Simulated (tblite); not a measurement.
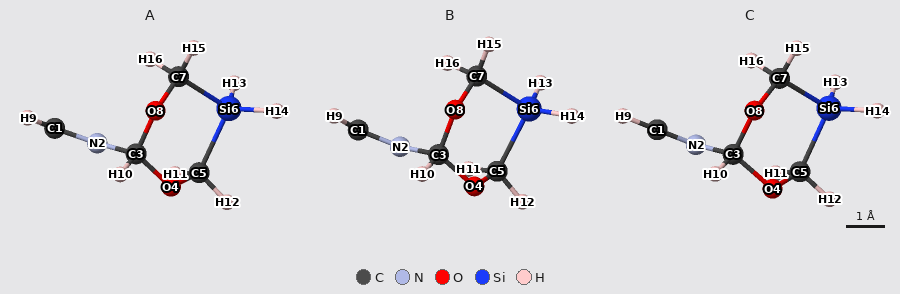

3 geometries from one relaxation of C4H8NO2Si (multiplicity 2), in shuffled order. A ball-and-stick model, seen at a tilt.

Theory: tblite, GFN2-xTB geometry optimisation, gas phase. 

Question: Order the frames from highest to lowest energy.

Answer: C, A, B. They are steps 0, 10, 89, at +21.2 kcal/mol, +1.45 kcal/mol relative to the last. The largest move after the best rigid fit is that of H9, 0.33 Å. By element the largest moves are H 0.33 Å, C 0.28 Å, N 0.16 Å, O 0.08 Å, Si 0.07 Å. Among the contacts that change: C3–O4 1.456 → 1.376 Å, Si6–H13 1.498 → 1.462 Å, C5–Si6 1.882 → 1.908 Å, C1–N2 1.188 → 1.212 Å. Among the angles between lasting bonds that change: N2–C1–H9 179.4° → 134.8°, C1–N2–C3 114.6° → 133.7°, O4–C5–Si6 115.4° → 107.4°. After 89 geometry steps the energy has fallen by 21.2 kcal/mol. Cost: 0.43 s on 1 thread of AMD EPYC 9R45 96-Core Processor, on a shared host.
